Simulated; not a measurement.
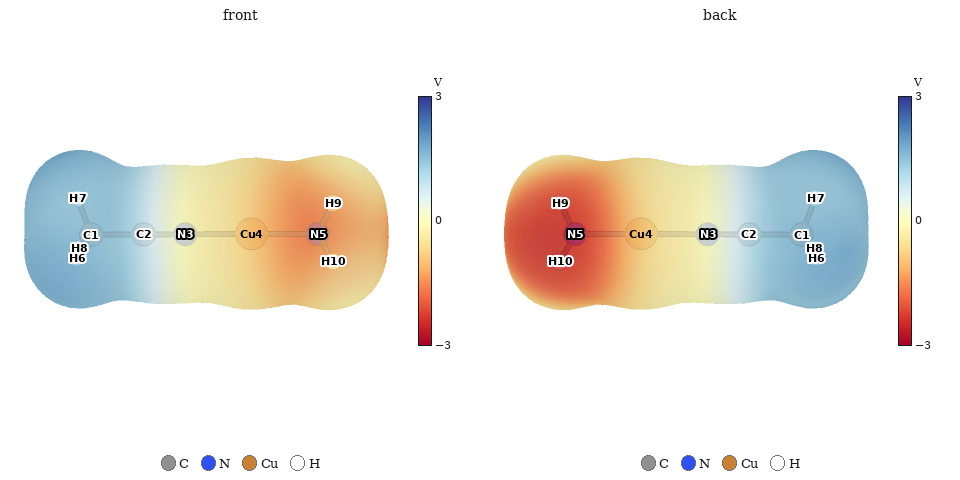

Figure. C2H5CuN2 (SMILES CC#[N+][Cu-][NH2]). The electrostatic potential painted on the density surface at 0.001 e/bohr³, seen from the front and from behind; red is negative and blue positive.

Geometry: PBE0-D4/def2-TZVP.

Theory: RKS PBE0-D4/def2-TZVPP.

Input file:

```
crystal:
  periodic: [false, false, false]
  atoms:
    - {symbol: C, position_ang: [-0.795381, -1.980879, 1.642833]}
    - {symbol: C, position_ang: [-0.359951, -0.943376, 0.738511]}
    - {symbol: N, position_ang: [-0.014467, -0.117671, 0.020708]}
    - {symbol: Cu, position_ang: [0.531373, 1.213675, -1.108422]}
    - {symbol: N, position_ang: [1.105800, 2.449556, -2.312547]}
    - {symbol: H, position_ang: [-0.435002, -1.770504, 2.651370]}
    - {symbol: H, position_ang: [-1.885827, -2.025000, 1.657348]}
    - {symbol: H, position_ang: [-0.404626, -2.947076, 1.318784]}
    - {symbol: H, position_ang: [0.387314, 3.093174, -2.624915]}
    - {symbol: H, position_ang: [1.870777, 3.028103, -1.983660]}
basis:
  gaussian: {orbitals: def2-TZVPP}
hamiltonian: {xc: pbe0, dispersion: d4}
output: {orbitals: {seedname: orbitals}}
```

Run with:

```sh
dft run in.yaml --threads 4 --pin off --events-out ev --progress --plain --max-ram 10444MiB
```

### Describe the electrostatic potential map.

The most negative region (about −2.5 V) lies over N5, the most positive (about +1.8 V) over H6, H7 and H8. N5 is a likely acceptor of a hydrogen bond.

Run time: a run of the PBE0-D4/def2-TZVPP single point behind this (10 atoms in its input) needed 1.9 s (wall time) on 4 threads of Intel Xeon 6975P-C. The host was shared with other jobs. The program was a development build.
